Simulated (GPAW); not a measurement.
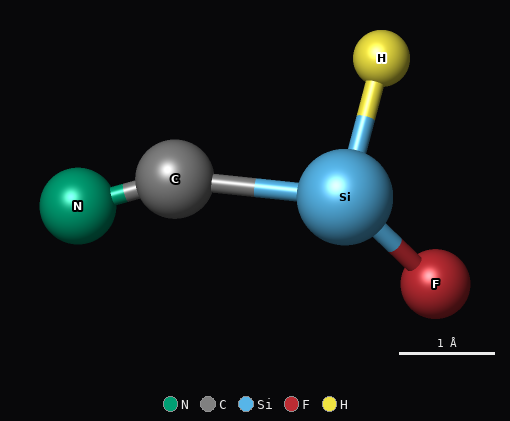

Figure 1. The structure (ball-and-stick view, seen on its broad side).

# Property calculation of CHFNSi

The run: property calculation of CHFNSi, multiplicity 2. Method and program: HSE06/plane waves, UKS, scalar-relativistic datasets (GPAW 26.7.0).

The atoms were displaced at random from an optimised geometry.

## Output
```
Energy: -28.13131 eV
Forces (eV/Ang)
N     6.1621   -8.7872    9.9104
C    -6.4299    7.4727   -9.0792
Si    4.6672    3.6995   -0.0891
F    -4.1745   -1.5032   -0.1830
H    -0.2653   -0.8838   -0.6528
Dipole: 2.230 D
```

This output came from the following input.

## Input (calc.py)
```python
import numpy as np
from ase.io import read
from ase.units import Debye
from gpaw import GPAW, PW

atoms = read("molecule.sdf")
atoms.center(vacuum=4.5)
atoms.set_initial_magnetic_moments([0.25, 0.25, 0.25, 0.25, 0.0])

dft = GPAW(mode=PW(340),
           xc="HSE06",
           occupations={"name": "fermi-dirac", "width": 0.0, "fixmagmom": True},
           maxiter=80,
           symmetry="off",
           txt="molecule.txt")
atoms.calc = dft

energy = atoms.get_potential_energy()
print(f"Energy: {energy:.5f} eV")
forces = atoms.get_forces()
print("Forces (eV/Ang)")
for symbol, f in zip(atoms.symbols, forces):
    print(f'{symbol:2} {f[0]:9.4f} {f[1]:9.4f} {f[2]:9.4f}')
dipole = atoms.get_dipole_moment() / Debye
print(f"Dipole: {np.linalg.norm(dipole):.3f} D")
```

## File molecule.sdf
```

     RDKit          3D

  5  4  0  0  0  0  0  0  0  0999 V2000
    1.2559   -1.2466    1.2762 N   0  0  0  0  0  1  0  0  0  0  0  0
    0.8312   -0.5628    0.5581 C   0  0  0  0  0  2  0  0  0  0  0  0
   -0.2581    0.0376   -0.7686 Si  0  0  0  0  0  3  0  0  0  0  0  0
   -1.7172   -0.2750   -0.9875 F   0  0  0  0  0  0  0  0  0  0  0  0
   -0.1607    1.5478   -0.4028 H   0  0  0  0  0  0  0  0  0  0  0  0
  2  1  1  0
  3  2  1  0
  4  3  1  0
  5  3  1  0
M  RAD  3   1   3   2   3   3   2
M  END
$$$$
```

Launch command:
```bash
OMP_NUM_THREADS=1 python calc.py
```

## Key numbers

- outcome: converged
- energy relative to the program's reference atoms: −28.1313 eV
- largest force: 14.608 eV/Å
- dipole moment: 2.23 D
- hardware: 1 thread of Arm Neoverse V1, 24 GiB of memory available, shared host
- wall time: 3.3 min
- peak memory: 0.55 GiB
